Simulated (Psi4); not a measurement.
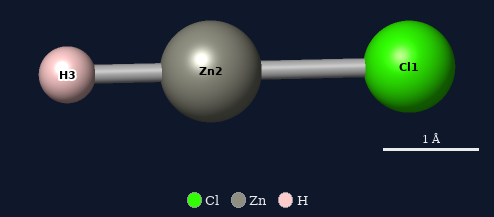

Figure 1. The input geometry (ball-and-stick view, seen at a tilt; atoms are numbered from 1 in the order of the input). Sticks mark near contacts. Bond lengths as drawn: Cl–Zn 2.10 Å and H–Zn 1.52 Å.

# Run report: ZnHCl, polarizability calculation

ZnHCl, SMILES [Cl][ZnH], computed with HF/def2-TZVPP, RHF, sfX2C (Psi4 1.11).

The geometry comes from this level: PBE0-D4/def2-TZVP.

### The input (calc.py)
```python
import psi4

psi4.set_memory(1600000000)
psi4.set_num_threads(1)
psi4.set_output_file('psi4.out', False)

with open('clhzn.xyz') as f:
    atoms = ''.join(f.readlines()[2:])
molecule = psi4.geometry('0 1\n' + atoms + 'no_reorient\nno_com')

psi4.set_options({
    'basis': 'def2-TZVPP',
    'scf_type': 'pk',
    'relativistic': 'x2c',
})

energy_value, wavefunction = psi4.properties("scf", properties=['dipole_polarizabilities'], molecule=molecule, return_wfn=True)
print('E =', round(energy_value, 9))
for k, v in sorted(psi4.core.scalar_variables().items()):
    print(f'{k:45s} {v:18.10f}')
```

### File clhzn.xyz
```
3
ClHZn
Cl     1.621600    -0.593300     0.815700
Zn    -0.168900     0.036300    -0.087800
H     -1.463600     0.492300    -0.741100
```

Run on 1 thread of AMD EPYC (Zen 3), 64 GiB of memory available, shared host.

Launch command:
```bash
python calc.py
```

### What the program printed
```
Psi4 1.11 release

   => Loading Basis Set <=

    Name: DEF2-TZVPP
    Role: ORBITAL
    Keyword: BASIS

         ---------------------------------------------------------
                                   SCF
                              RHF Reference
                        1 Threads,   1525 MiB Core
         ---------------------------------------------------------

  ==> Geometry <==

    Molecular point group: c1
    Full point group: C1

    Geometry (in Angstrom), charge = 0, multiplicity = 1:

       Center              X                  Y                   Z               Mass
    ------------   -----------------  -----------------  -----------------  -----------------
         CL           1.621600000000    -0.593300000000     0.815700000000    34.968852682000
         ZN          -0.168900000000     0.036300000000    -0.087800000000    63.929142010000
         H           -1.463600000000     0.492300000000    -0.741100000000     1.007825032230

  Running in c1 symmetry.

  Rotational constants: A =    422.47601  B =      0.12689  C =      0.12686 [cm^-1]
  Rotational constants: A = 12665512.17626  B =   3804.20467  C =   3803.06239 [MHz]
  Nuclear repulsion =  141.315874602405017

  Charge       = 0
  Multiplicity = 1
  Electrons    = 48
  Nalpha       = 24
  Nbeta        = 24

  ==> Algorithm <==

  SCF Algorithm Type is PK.
  DIIS enabled.
  MOM disabled.
  Fractional occupation disabled.
  Guess Type is SAD.
  Energy threshold   = 1.00e-06
  Density threshold  = 1.00e-06
  Integral threshold = 1.00e-12

  ==> Primary Basis <==

  Basis Set: DEF2-TZVPP
    Blend: DEF2-TZVPP
    Number of shells: 38
    Number of basis functions: 120
    Number of Cartesian functions: 143
    Spherical Harmonics?: true
    Max angular momentum: 4

   => Loading Basis Set <=

    Name: (DEF2-TZVPP AUX)
    Role: DECON
    Keyword: BASIS_RELATIVISTIC

  ==> Integral Setup <==

  Using in-core PK algorithm.
   Calculation information:
      Number of atoms:                   3
      Number of AO shells:              38
      Number of primitives:             74
      Number of atomic orbitals:       143
      Number of basis functions:       120

      Integral cutoff                 1.00e-12
      Number of threads:                 1

  Performing in-core PK
  Using 52714860 doubles for integral storage.
  We computed 234095 shell quartets total.
  Whereas there are 274911 unique shell quartets.

  ==> DiskJK: Disk-Based J/K Matrices <==

    J tasked:                  Yes
    K tasked:                  Yes
    wK tasked:                  No
    Memory [MiB]:             1144
    Schwarz Cutoff:          1E-12

 OEINTS: Using relativistic (X2C) overlap, kinetic, and potential integrals.
         ------------------------------------------------------------
         Spin-Free X2C Integrals at the One-Electron Level (SFX2C-1e)
         ------------------------------------------------------------

  ==> X2C Options <==

    Computational Basis: DEF2-TZVPP
    X2C Basis: (DEF2-TZVPP AUX)
    The X2C Hamiltonian will be computed in the X2C Basis

    Comparing only 120 out of 190 elements of H_Dirac

    The 1-norm of |H_X2C - H_Dirac| is: 261.133399570405

    WARNING: The X2C and Dirac Hamiltonians have substatially different eigenvalues!
             This is probably caused by the recontraction of the basis set.

  Minimum eigenvalue in the overlap matrix is 6.5719900463E-03.
  Reciprocal condition number of the overlap matrix is 1.6232529994E-03.
    Using symmetric orthogonalization.

  ==> Pre-Iterations <==

  SCF Guess: Superposition of Atomic Densities via on-the-fly atomic UHF (no occupation information).

   -------------------------
    Irrep   Nso     Nmo
   -------------------------
     A        120     120
   -------------------------
    Total     120     120
   -------------------------

  ==> Iterations <==

                        Total Energy        Delta E     RMS |[F,P]|

   @RHF iter SAD: -2248.44180876725477   -2.24844e+03   0.00000e+00
   @RHF iter   1: -2250.16663018513918   -1.72482e+00   3.12326e-02 DIIS/ADIIS
   @RHF iter   2: -2212.36450996639678    3.78021e+01   7.37764e-02 DIIS/ADIIS
   @RHF iter   3: -2252.14598492659843   -3.97815e+01   1.15888e-02 DIIS/ADIIS
   @RHF iter   4: -2252.37532906380557   -2.29344e-01   1.07302e-03 DIIS/ADIIS
   @RHF iter   5: -2252.37963924991391   -4.31019e-03   2.75158e-04 DIIS/ADIIS
   @RHF iter   6: -2252.38003914259207   -3.99893e-04   1.45415e-04 DIIS/ADIIS
   @RHF iter   7: -2252.38012576989286   -8.66273e-05   2.02245e-05 DIIS
   @RHF iter   8: -2252.38012990910374   -4.13921e-06   8.02045e-06 DIIS
   @RHF iter   9: -2252.38013036222083   -4.53117e-07   2.71953e-06 DIIS
   @RHF iter  10: -2252.38013041250906   -5.02882e-08   3.43541e-07 DIIS
  Energy and wave function converged.

  ==> Post-Iterations <==

    Orbital Energies [Eh]
    ---------------------

    Doubly Occupied:

       1A   -356.989951     2A   -105.187362     3A    -45.324478
       4A    -39.341032     5A    -39.341032     6A    -39.337322
       7A    -10.594285     8A     -8.009943     9A     -8.009164
      10A     -8.009164    11A     -5.839365    12A     -3.952061
      13A     -3.952061    14A     -3.951228    15A     -1.062055
      16A     -0.832284    17A     -0.832284    18A     -0.829928
      19A     -0.829928    20A     -0.824246    21A     -0.507778
      22A     -0.450163    23A     -0.444997    24A     -0.444997

    Virtual:

      25A      0.061028    26A      0.061028    27A      0.084927
      28A      0.141809    29A      0.233894    30A      0.288779
      31A      0.288779    32A      0.326708    33A      0.326708
      34A      0.365696    35A      0.366640    36A      0.366641
      37A      0.428975    38A      0.549414    39A      0.549414
      40A      0.616194    41A      0.673069    42A      0.673069
      43A      0.717729    44A      0.769189    45A      0.769189
      46A      0.838383    47A      1.063738    48A      1.063738
      49A      1.218633    50A      1.286685    51A      1.393356
      52A      1.393356    53A      1.433546    54A      1.433546
      55A      1.766161    56A      2.105285    57A      2.105285
      58A      2.200848    59A      2.200848    60A      2.240542
      61A      2.427169    62A      2.427169    63A      2.435478
      64A      2.435478    65A      2.451931    66A      2.523127
      67A      2.523127    68A      2.588532    69A      2.593669
      70A      2.593669    71A      2.664258    72A      2.664258
      73A      2.996316    74A      3.193379    75A      3.472622
      76A      3.472622    77A      3.533484    78A      3.533484
      79A      3.970447    80A      4.109764    81A      4.109764
      82A      4.230600    83A      4.230600    84A      4.254442
      85A      4.254442    86A      4.377743    87A      4.577753
      88A      4.577756    89A      4.582596    90A      5.331833
      91A      5.331833    92A      5.344499    93A      5.433920
      94A      5.433921    95A      5.940169    96A      8.675917
      97A      8.675917    98A      8.749681    99A      8.749681
     100A      8.839803   101A     11.449193   102A     11.449193
     103A     11.755727   104A     14.988248   105A     14.988248
     106A     14.992692   107A     14.992692   108A     14.995525
     109A     14.995525   110A     15.004537   111A     15.004537
     112A     15.040384   113A     15.843372   114A     15.843372
     115A     15.850477   116A     15.850477   117A     15.909608
     118A     15.909608   119A     16.069930   120A     25.065253

    Final Occupation by Irrep:
              A
    DOCC [    24 ]
    NA   [    24 ]
    NB   [    24 ]

  @RHF Final Energy: -2252.38013041250906

   => Energetics <=

    Nuclear Repulsion Energy =            141.3158746024050174
    One-Electron Energy =               -3417.5982076516888810
    Two-Electron Energy =                1023.9022026367747458
    Total Energy =                      -2252.3801304125090610

Computation Completed

Properties will be evaluated at   0.000000,   0.000000,   0.000000 [a0]

Properties computed using the SCF density matrix

 Multipole Moments:

 ------------------------------------------------------------------------------------
     Multipole            Electronic (a.u.)      Nuclear  (a.u.)        Total (a.u.)
 ------------------------------------------------------------------------------------

 L = 1.  Multiply by 2.5417464519 to convert [e a0] to [Debye]
 Dipole X            :        -40.3785328           39.7534126           -0.6251202
 Dipole Y            :         16.2910558          -16.0717428            0.2193130
 Dipole Z            :        -20.1420795           19.8266286           -0.3154509
 Magnitude           :                                                    0.7337457

 ------------------------------------------------------------------------------------

         ---------------------------------------------------------
                       CPSCF Linear Response Solver
         ---------------------------------------------------------

   ==> Requested Responses <==

    Dipole polarizabilities

   ==> Coupled-Perturbed RHF Solver <==

    Maxiter             =         100
    Convergence         =   1.000E-06
    Number of equations =           3
   -----------------------------------------------------
     Iter   Residual RMS      Max RMS  Remain  Time [s]
   -----------------------------------------------------
    Guess      2.164e+00    2.234e+00       3         1
        1      8.749e-01    9.040e-01       3         3
        2      2.800e-01    3.062e-01       3         4
        3      1.175e-01    1.507e-01       3         5
        4      3.358e-02    3.497e-02       3         6
        5      8.273e-03    1.097e-02       3         7
        6      2.551e-03    3.036e-03       3         9
        7      6.772e-04    7.620e-04       3        10
        8      1.777e-04    2.180e-04       3        11
        9      5.055e-05    5.807e-05       3        12
       10      8.808e-06    1.115e-05       3        13
       11      2.009e-06    2.501e-06       3        14
       12      4.180e-07    4.573e-07       0        15
   -----------------------------------------------------

    Solver has converged.

   ==> Response Properties <==

    => Dipole polarizabilities <=

              X          Y          Z
    ----- ---------- ---------- ----------
      X     38.39332   -3.93002    5.63735
      Y     -3.93002   28.60401   -1.98311
      Z      5.63735   -1.98311   30.06613

	total time  =         22 seconds =       0.37 minutes
```

### Standard output
```
E = -2252.380130413
CURRENT ENERGY                                  -2252.3801304125
CURRENT REFERENCE ENERGY                        -2252.3801304125
DD SOLVATION ENERGY                                 0.0000000000
DIPOLE POLARIZABILITY XX                           38.3933191027
DIPOLE POLARIZABILITY XY                           -3.9300231002
DIPOLE POLARIZABILITY XZ                            5.6373514747
DIPOLE POLARIZABILITY YX                           -3.9300225091
DIPOLE POLARIZABILITY YY                           28.6040050588
DIPOLE POLARIZABILITY YZ                           -1.9831075971
DIPOLE POLARIZABILITY ZX                            5.6373507118
DIPOLE POLARIZABILITY ZY                           -1.9831076270
DIPOLE POLARIZABILITY ZZ                           30.0661333314
HF KINETIC ENERGY                                2196.1569903321
HF POTENTIAL ENERGY                             -4448.5371207446
HF TOTAL ENERGY                                 -2252.3801304125
HF VIRIAL RATIO                                     2.0256006926
NUCLEAR REPULSION ENERGY                          141.3158746024
ONE-ELECTRON ENERGY                             -3417.5982076517
PCM POLARIZATION ENERGY                             0.0000000000
PE ENERGY                                           0.0000000000
SCF ITERATION ENERGY                            -2252.3801304125
SCF ITERATIONS                                     10.0000000000
SCF TOTAL ENERGY                                -2252.3801304125
TWO-ELECTRON ENERGY                              1023.9022026368
```

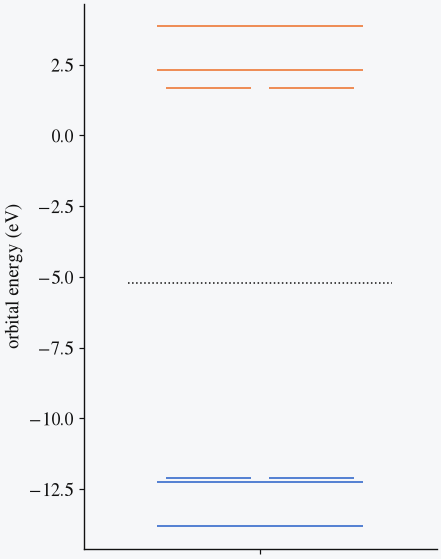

Figure 2. Orbital energies near the frontier; the dotted line parts filled from empty levels, and levels within 0.02 eV of each other stand side by side. Highest filled −12.11 eV, lowest empty 1.66 eV, 13.77 eV apart.

### Key numbers

| quantity | value |
| --- | --- |
| outcome | converged |
| total energy | −2252.380130 hartree |
| basis functions | 120 |
| HOMO | −12.11 eV |
| LUMO | 1.66 eV |
| dipole moment | 1.87 D |
| wall time | 25 s |
| peak memory | 0.64 GiB |
